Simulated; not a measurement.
# Simulated scanning tunnelling microscopy of Al(310)

Constant-current images of Al(310), simulated with PBE, 16 × 10 k-points in the plane, at a sample bias of −1 V and +1 V. Heights count from the topmost atom.

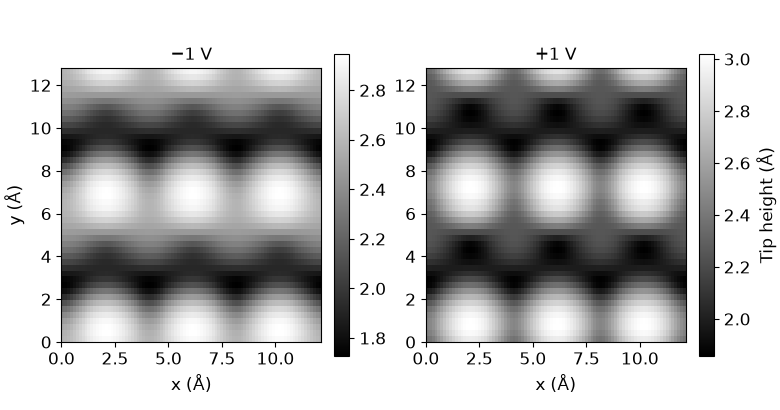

At −1 V, where electrons tunnel out of filled states of the sample, the tip stands highest over an Al atom of the outermost layer, and its height varies by 1.22 Å. At +1 V, where electrons tunnel into empty states of the sample, the tip stands highest over an Al atom of the outermost layer, and its height varies by 1.16 Å. Both polarities show the maximum at the same kind of site. The images rest on the density of states at the tip's centre (Tersoff–Hamann), without a real tip's shape or forces.

The run (SCF and DOS, PBE, Al, 15 atoms, k-mesh 16×10×1, cutoff 420 eV) took 4.9 min on 2 threads of Arm Neoverse N1, shared host.
